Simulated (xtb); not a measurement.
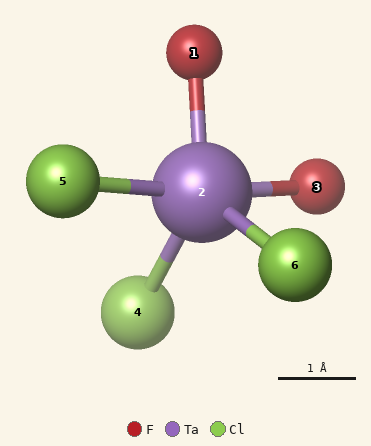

**Figure 1.** The input geometry (ball-and-stick view, seen at a tilt; atoms are numbered from 1 in the order of the input). Sticks mark near contacts.

TaCl₃F₂: frequency calculation

System: TaCl₃F₂, SMILES [F][Ta]([F])([Cl])([Cl])[Cl].
Method: GFN2-xTB (xtb 6.7.1 later snapshot).

The geometry was optimised with GFN2-xTB.

## Input file (struc.xyz)
```
6
start
F      1.73601     0.19855    -0.86888
Ta     0.08311    -0.00882    -0.03672
F      0.99184    -1.19653     1.06682
Cl    -1.38990    -1.61116    -0.50581
Cl    -0.79094     1.44115    -1.46731
Cl    -0.58812     1.11270     1.76580
```

## File input.inp
```
$chrg 0
$spin 0
$hess
   isotope: 5,36.9659
$end
```

Hardware: 1 thread of Arm Neoverse V1, 24 GiB of memory available, shared host.

Run as:
```bash
xtb struc.xyz --input input.inp --hess --gfn2 > out.txt 2> xtb.err
```

## What the program printed
```
* xtb version 6.7.1
   ID    Z sym.   atoms
    1    9 F      1, 3
    2   73 Ta     2
    3   17 Cl     4-6
mass of atom  5  changed to 36.965899999999998

           -------------------------------------------------
          |                Calculation Setup                |
           -------------------------------------------------

          program call               : xtb struc.xyz --input input.inp --hess --gfn2
          coordinate file            : struc.xyz
          omp threads                :                     1

           -------------------------------------------------
          |                 G F N 2 - x T B                 |
           -------------------------------------------------

      * Hamiltonian:
        H0-scaling (s, p, d)           1.850000    2.230000    2.230000
        zeta-weighting                 0.500000
      * Dispersion:
        s8                             2.700000
        a1                             0.520000
        a2                             5.000000
        s9                             5.000000
      * Repulsion:
        kExp                           1.500000    1.000000
        rExp                           1.000000
      * Coulomb:
        alpha                          2.000000
        third order                    shell-resolved
        anisotropic                    true
        a3                             3.000000
        a5                             4.000000
        cn-shift                       1.200000
        cn-exp                         4.000000
        max-rad                        5.000000

          ...................................................
          :                      SETUP                      :
          :.................................................:
          :  # basis functions                  48          :
          :  # atomic orbitals                  44          :
          :  # shells                           16          :
          :  # electrons                        40          :
          :  max. iterations                   250          :
          :  Hamiltonian                  GFN2-xTB          :
          :  restarted?                      false          :
          :  GBSA solvation                  false          :
          :  PC potential                    false          :
          :  electronic temp.          300.0000000     K    :
          :  accuracy                    1.0000000          :
          :  -> integral cutoff          0.2500000E+02      :
          :  -> integral neglect         0.1000000E-07      :
          :  -> SCF convergence          0.1000000E-05 Eh   :
          :  -> wf. convergence          0.1000000E-03 e    :
          :  Broyden damping             0.4000000          :
          :  net charge                          0          :
          :  unpaired electrons                  0          :
          ...................................................

 iter      E             dE          RMSdq      gap      omega  full diag
   1    -25.3645714 -0.253646E+02  0.483E+00    3.11       0.0  T
   2    -25.3913165 -0.267451E-01  0.493E+00    3.93       1.0  T
   3    -25.4011482 -0.983167E-02  0.327E+00    3.69       1.0  T
   4    -25.4022256 -0.107747E-02  0.565E-01    3.65       1.0  T
   5    -25.4023750 -0.149383E-03  0.327E-01    3.62       1.0  T
   6    -25.4024044 -0.293791E-04  0.148E-01    3.65       1.0  T
   7    -25.4024180 -0.135592E-04  0.891E-02    3.64       1.0  T
   8    -25.4024188 -0.851192E-06  0.608E-02    3.64       1.0  T
   9    -25.4024228 -0.401867E-05  0.357E-02    3.64       1.1  T
  10    -25.4024234 -0.604200E-06  0.796E-03    3.64       5.1  T
  11    -25.4024236 -0.112620E-06  0.765E-03    3.64       5.3  T
  12    -25.4024236 -0.816590E-07  0.235E-03    3.64      17.4  T
  13    -25.4024236 -0.901488E-08  0.150E-03    3.64      27.2  T
  14    -25.4024236 -0.694371E-09  0.520E-04    3.64      78.5  T
  15    -25.4024236 -0.187828E-09  0.166E-04    3.64     245.2  T

   *** convergence criteria satisfied after 15 iterations ***

         #    Occupation            Energy/Eh            Energy/eV
      -------------------------------------------------------------
         1        2.0000           -1.1400180             -31.0215
       ...           ...                  ...                  ...
        14        2.0000           -0.4943188             -13.4511
        15        2.0000           -0.4893364             -13.3155
        16        2.0000           -0.4878408             -13.2748
        17        2.0000           -0.4826201             -13.1328
        18        2.0000           -0.4749448             -12.9239
        19        2.0000           -0.4682554             -12.7419
        20        2.0000           -0.4680495             -12.7363 (HOMO)
        21                         -0.3341499              -9.0927 (LUMO)
        22                         -0.3240343              -8.8174
        23                         -0.3065668              -8.3421
        24                         -0.2917544              -7.9390
        25                         -0.0913915              -2.4869
       ...                                ...                  ...
        44                          1.0328720              28.1059
      -------------------------------------------------------------
                  HL-Gap            0.1338996 Eh            3.6436 eV
             Fermi-level           -0.4010997 Eh          -10.9145 eV

 SCC (total)                   0 d,  0 h,  0 min,  0.010 sec
 SCC setup                      ...        0 min,  0.000 sec (  0.767%)
 Dispersion                     ...        0 min,  0.000 sec (  0.306%)
 classical contributions        ...        0 min,  0.000 sec (  0.065%)
 integral evaluation            ...        0 min,  0.001 sec ( 14.672%)
 iterations                     ...        0 min,  0.006 sec ( 60.886%)
 molecular gradient             ...        0 min,  0.002 sec ( 22.236%)
 printout                       ...        0 min,  0.000 sec (  0.903%)

         :::::::::::::::::::::::::::::::::::::::::::::::::::::
         ::                     SUMMARY                     ::
         :::::::::::::::::::::::::::::::::::::::::::::::::::::
         :: total energy             -25.379984123518 Eh    ::
         :: gradient norm              0.000058389472 Eh/a0 ::
         :: HOMO-LUMO gap              3.643594406028 eV    ::
         ::.................................................::
         :: SCC energy               -25.402419102601 Eh    ::
         :: -> isotropic ES            0.076594598652 Eh    ::
         :: -> anisotropic ES         -0.000633124662 Eh    ::
         :: -> anisotropic XC         -0.000836149953 Eh    ::
         :: -> dispersion             -0.006019362099 Eh    ::
         :: repulsion energy           0.022434979083 Eh    ::
         :: add. restraining           0.000000000000 Eh    ::
         :: total charge              -0.000000000000 e     ::
         :::::::::::::::::::::::::::::::::::::::::::::::::::::

           -------------------------------------------------
          |                Numerical Hessian                |
           -------------------------------------------------
step length          :   0.00500
SCC accuracy         :   0.30000
Hessian scale factor :   1.00000
frozen atoms in %    :   0.00000    0
RMS gradient         :   0.00006
estimated CPU  time      0.00 min

writing file <hessian>, containing the non-mass-weighted Hessian matrix in atomic units (Eₕ/Bohr²).

 projected vibrational frequencies (cm⁻¹)
eigval :       -0.00    -0.00    -0.00     0.00     0.00     0.00
eigval :       67.46    84.85   122.48   129.37   153.78   175.93
eigval :      236.25   281.83   317.53   332.00   387.01   405.22
           -------------------------------------------------
          |                Property Printout                |
           -------------------------------------------------

    * Orbital Energies and Occupations

         #    Occupation            Energy/Eh            Energy/eV
      -------------------------------------------------------------
         1        2.0000           -1.1400172             -31.0214
       ...           ...                  ...                  ...
         8        2.0000           -0.5330713             -14.5056
         9        2.0000           -0.5271593             -14.3447
        10        2.0000           -0.5231164             -14.2347
        11        2.0000           -0.5196853             -14.1414
        12        2.0000           -0.5134366             -13.9713
        13        2.0000           -0.4991349             -13.5822
        14        2.0000           -0.4943183             -13.4511
        15        2.0000           -0.4893357             -13.3155
        16        2.0000           -0.4878402             -13.2748
        17        2.0000           -0.4826193             -13.1327
        18        2.0000           -0.4749448             -12.9239
        19        2.0000           -0.4682554             -12.7419
        20        2.0000           -0.4680493             -12.7363 (HOMO)
        21                         -0.3341498              -9.0927 (LUMO)
        22                         -0.3240342              -8.8174
        23                         -0.3065666              -8.3421
        24                         -0.2917544              -7.9390
        25                         -0.0913910              -2.4869
        26                         -0.0309956              -0.8434
        27                         -0.0263786              -0.7178
        28                         -0.0240012              -0.6531
        29                         -0.0239880              -0.6527
        30                         -0.0236942              -0.6448
        31                         -0.0227173              -0.6182
       ...                                ...                  ...
        44                          1.0328716              28.1059
      -------------------------------------------------------------
                  HL-Gap            0.1338995 Eh            3.6436 eV
             Fermi-level           -0.4010996 Eh          -10.9145 eV

     #   Z          covCN         q      C6AA      α(0)
     1   9          0.659    -0.366    13.127     4.277
     2  73          3.584     1.348   151.501    18.267
     3   9          0.660    -0.398    13.514     4.339
     4  17          0.762    -0.155   103.821    15.586
     5  17          0.769    -0.273   107.680    15.873
     6  17          0.762    -0.155   103.821    15.586

 Mol. C6AA /au·bohr⁶  :       2515.965226
 Mol. C8AA /au·bohr⁸  :     153779.513698
 Mol. α(0) /au        :         73.928559

Wiberg/Mayer (AO) data.
largest (>0.10) Wiberg bond orders for each atom

 ---------------------------------------------------------------------------
     #   Z sym  total        # sym  WBO       # sym  WBO       # sym  WBO
 ---------------------------------------------------------------------------
     1   9      1.118 --     2      0.947
     2  73      5.476 --     4      1.259     6      1.259     5      1.109
                             1      0.947     3      0.901
     3   9      1.063 --     2      0.901
     4  17      1.477 --     2      1.259
     5  17      1.310 --     2      1.109
     6  17      1.477 --     2      1.259
 ---------------------------------------------------------------------------

Topologies differ in total number of bonds
Writing topology from bond orders to xtbtopo.mol

molecular dipole:
                 x           y           z       tot (Debye)
 q only:       -0.746       0.141       0.095
   full:       -0.675       0.191       0.009       1.782
molecular quadrupole (traceless):
                xx          xy          yy          xz          yz          zz
 q only:       -0.776       2.196       0.638      -0.735       3.843       0.139
Molecule has the following symmetry elements: (sigma)
It seems to be the Cs point group
  q+dip:       -1.722       2.585       0.986      -0.793       3.551       0.736
   full:       -1.418       2.636       0.807      -0.993       3.640       0.610

           -------------------------------------------------
          |               Frequency Printout                |
           -------------------------------------------------
 projected vibrational frequencies (cm⁻¹)
eigval :       -0.00    -0.00    -0.00     0.00     0.00     0.00
eigval :       67.46    84.85   122.48   129.37   153.78   175.93
eigval :      236.25   281.83   317.53   332.00   387.01   405.22
 reduced masses (amu)
    1:     38.28    2:     38.08    3:     37.52    4:     38.92    5:     41.28    6:     37.52
    7:     21.61    8:     34.12    9:     34.47   10:     37.44   11:     31.17   12:     25.10
   13:     20.28   14:     29.99   15:     35.53   16:     40.39   17:     23.41   18:     21.89
 IR intensities (km·mol⁻¹)
    1:      0.14    2:      0.09    3:      0.14    4:      0.16    5:      0.09    6:      0.04
    7:      3.60    8:      0.62    9:     26.56   10:     21.29   11:     30.24   12:     15.06
   13:     31.56   14:      3.50   15:      2.42   16:     32.48   17:     61.48   18:    108.06
 Raman intensities (Ä⁴*amu⁻¹)
    1:      0.00    2:      0.00    3:      0.00    4:      0.00    5:      0.00    6:      0.00
    7:      0.00    8:      0.00    9:      0.00   10:      0.00   11:      0.00   12:      0.00
   13:      0.00   14:      0.00   15:      0.00   16:      0.00   17:      0.00   18:      0.00
 output can be read by thermo (or use thermo option).
 writing <g98.out> molden fake output.
 recommended (thermochemical) frequency scaling factor: 1.0
           -------------------------------------------------
          |             Thermodynamic Functions             |
           -------------------------------------------------

cs  symmetry found (for desy threshold:  0.10E+00) used in thermo

          ...................................................
          :                      SETUP                      :
          :.................................................:
          :  # frequencies                          12      :
          :  # imaginary freq.                       0      :
          :  linear?                             false      :
          :  only rotor calc.                    false      :
          :  symmetry                               cs      :
          :  rotational number                       1      :
          :  scaling factor                  1.0000000      :
          :  rotor cutoff                   50.0000000 cm⁻¹ :
          :  imag. cutoff                  -20.0000000 cm⁻¹ :
          :.................................................:

    mode    ω/cm⁻¹     T·S(HO)/kcal·mol⁻¹    T·S(FR)/kcal·mol⁻¹   T·S(vib)
   ------------------------------------------------------------------------
       1     67.46    -1.26005 ( 76.81%)    -0.96767 ( 23.19%)    -1.19226
       2     84.85    -1.12562 ( 89.24%)    -0.89973 ( 10.76%)    -1.10132
       3    122.48    -0.91258 ( 97.30%)    -0.79104 (  2.70%)    -0.90930
       4    129.37    -0.88117 ( 97.82%)    -0.77485 (  2.18%)    -0.87885
       5    153.78    -0.78262 ( 98.89%)    -0.72365 (  1.11%)    -0.78196
       6    175.93    -0.70696 ( 99.35%)    -0.68379 (  0.65%)    -0.70681
       7    236.25    -0.54589 ( 99.80%)    -0.59647 (  0.20%)    -0.54599
       8    281.83    -0.45394 ( 99.90%)    -0.54422 (  0.10%)    -0.45403
   ------------------------------------------------------------------------

   temp. (K)  partition function   enthalpy   heat capacity  entropy
                                   cal/mol     cal/K/mol   cal/K/mol   J/K/mol
 298.15  VIB   751.                 4096.249     20.860     26.567
         ROT  0.691E+06              888.727      2.981     29.699
         INT  0.518E+09             4984.977     23.841     56.266
         TR   0.181E+27             1481.212      4.968     43.248
         TOT                        6466.1889    28.8091    99.5139   416.3660

       T/K    H(0)-H(T)+PV         H(T)/Eh          T*S/Eh         G(T)/Eh
   ------------------------------------------------------------------------
    298.15    0.103045E-01    0.164413E-01    0.472822E-01   -0.308410E-01
   ------------------------------------------------------------------------

         :::::::::::::::::::::::::::::::::::::::::::::::::::::
         ::                  THERMODYNAMIC                  ::
         :::::::::::::::::::::::::::::::::::::::::::::::::::::
         :: total free energy         -25.410825094368 Eh   ::
         ::.................................................::
         :: total energy              -25.379984123576 Eh   ::
         :: zero point energy           0.006136743496 Eh   ::
         :: G(RRHO) w/o ZPVE           -0.036977714288 Eh   ::
         :: G(RRHO) contrib.           -0.030840970792 Eh   ::
         :::::::::::::::::::::::::::::::::::::::::::::::::::::

           -------------------------------------------------
          | TOTAL ENERGY              -25.379984123576 Eh   |
          | TOTAL ENTHALPY            -25.363542852143 Eh   |
          | TOTAL FREE ENERGY         -25.410825094368 Eh   |
          | GRADIENT NORM               0.000058579803 Eh/α |
          | HOMO-LUMO GAP               3.643590873905 eV   |
           -------------------------------------------------

------------------------------------------------------------------------
------------------------------------------------------------------------
 total:
 *  cpu-time:     0 d,  0 h,  0 min,  0.258 sec
 * ratio c/w:     1.000 speedup
 SCF:
 *  cpu-time:     0 d,  0 h,  0 min,  0.010 sec
 * ratio c/w:     1.000 speedup
 analytical hessian:
 *  cpu-time:     0 d,  0 h,  0 min,  0.239 sec
 * ratio c/w:     1.000 speedup
```

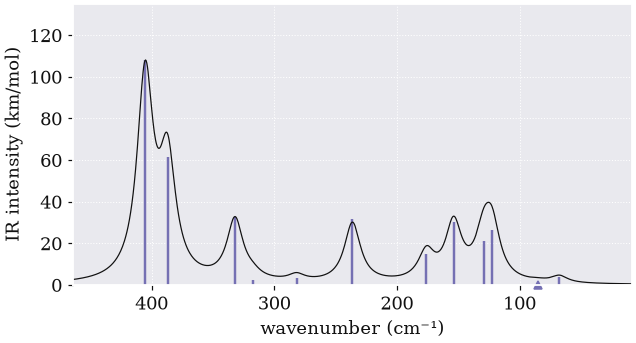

**Figure 2.** Harmonic infrared spectrum, unscaled: sticks (degenerate modes added up, dark ones marked on the axis) with a Lorentzian envelope of 16 cm⁻¹ full width, scaled to the tallest stick. 12 modes from 67 to 405 cm⁻¹, none imaginary. The strongest line is at 405 cm⁻¹ (108 km/mol). All modes, in cm⁻¹ (km/mol): 67 (3.6), 85 (0.6), 122 (27), 129 (21), 154 (30), 176 (15.1), 236 (32), 282 (3.5), 318 (2.4), 332 (32), 387 (61), 405 (108).

## Summary

```json
{"quantity": "outcome", "value": "converged"}
{"quantity": "electrons treated", "value": "40"}
{"quantity": "total energy", "value": "−25.379984 hartree"}
{"quantity": "dispersion energy", "value": "−0.006019 hartree"}
{"quantity": "basis functions", "value": "48"}
{"quantity": "HOMO", "value": "−12.74 eV"}
{"quantity": "LUMO", "value": "−9.09 eV"}
{"quantity": "zero-point energy", "value": "0.006137 hartree"}
{"quantity": "dipole moment", "value": "1.78 D"}
{"quantity": "wavenumbers, lowest and highest", "value": "67 and 405 cm⁻¹"}
{"quantity": "peak memory", "value": "0.072 GiB"}
```
